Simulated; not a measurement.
**Atomic calculation for H**

A free H atom in the configuration 2p1 (high spin). Computed at this level: scalar-relativistic Kohn-Sham, r2SCAN, spin-polarised, spherical densities, finite nucleus (the in-house radial solver).

## The input
```
Z 1
configuration 2p1 1s0 3p0 3d0
relativity scalar-relativistic
functional r2scan,r2scan
spin polarised
nucleus finite rms 0.8783 fm
c 137.035999084
```

Energies in input and log are in hartree, lengths in bohr (the nuclear radius in fm).

Hardware: 1 thread of Intel Xeon @ 2.90GHz, 163 GiB of memory available, shared host.

The run was one of a batch that the task file lists, launched with:
```bash
python <driver script> task.json out
```

## Output
```
2p      1   1.0000          -0.06178669
1s      1   0.0000          -0.39598429
3p      1   0.0000           0.00079945
3d      1   0.0000           0.00147222
Etot -0.11906796370116121
Ekin 0.1133989454203953
Encl -0.23803669466398286
Eh 0.08716652160332637
Exc -0.08159673606090002
err 6.886305787783303e-07
it 18
```

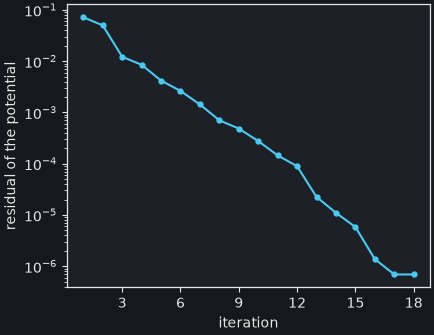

Convergence: residual of the potential against the iteration. The residual falls almost steadily, with no more than small rises or pauses. It goes from 0.072 to 6.9×10⁻⁷ in 18 steps.

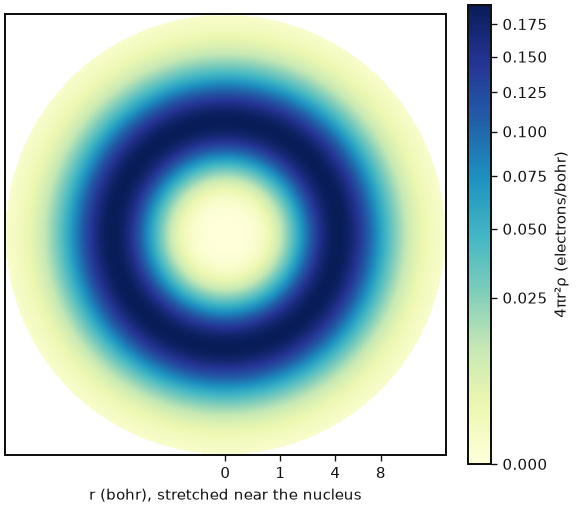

The radial density 4πr²ρ as a disc about the nucleus, with the radius drawn as r to the power 0.5. There is one bright ring, at r = 4.25 bohr.

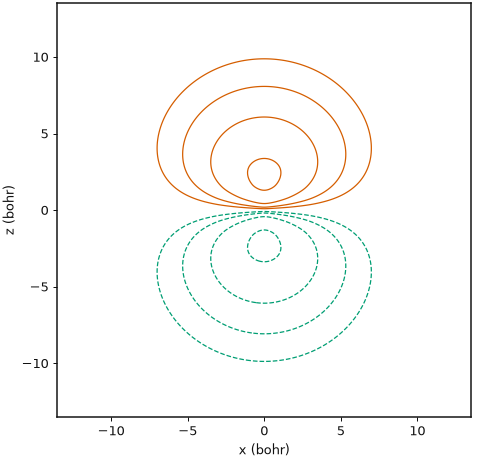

The 2p(z) orbital of up spin. In the xz plane through the nucleus, contours of ψ are drawn, solid for positive and dashed for negative values, each about twice the one before. The radial function comes from the spherical calculation and is multiplied by a real spherical harmonic; the overall sign is chosen so that the largest lobe of P(r) is positive; at the scalar-relativistic level it is the large component. It has the nodal plane xy and no radial node. The maximum of P² lies at 4.26 bohr, ⟨r⟩ = 5.20 bohr, 90 % of the charge lies within 8.22 bohr, and the eigenvalue is −1.68 eV, with 1 electron in the shell for this spin.

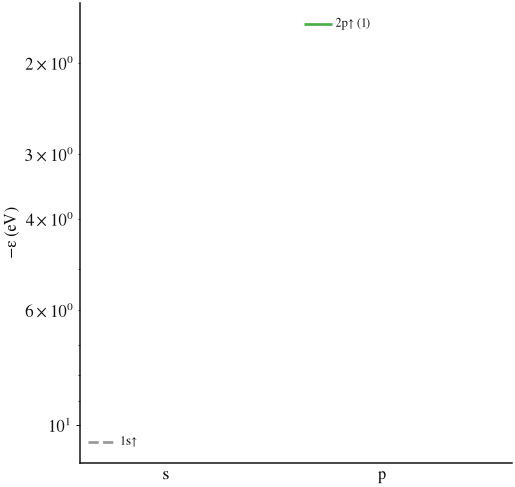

The occupied levels and a few empty ones, on a logarithmic scale of binding energy, are drawn (occupations in brackets, up spins at the left of each column and down spins at the right, empty levels dashed). The highest occupied level is 2p up at −1.68 eV. The lowest empty level drawn is 1s up at −10.8 eV, below the highest occupied one, so this filling isn't the aufbau one. The order isn't aufbau: the empty 1s up level lies under the highest occupied one.

## Key numbers

- outcome: converged
- total energy: −0.119068 hartree
- kinetic energy: 0.113399 hartree
- electron–nucleus energy: −0.238037 hartree
- Hartree energy: 0.087167 hartree
- exchange–correlation energy: −0.081597 hartree
- radius at density 0.001 e/bohr³: 3.86 bohr
- SCF iterations: 18

Timing: the run behind this took 0.07 s on one thread of Intel Xeon Platinum 8375C. The machine was shared with other jobs, which can slow a run.
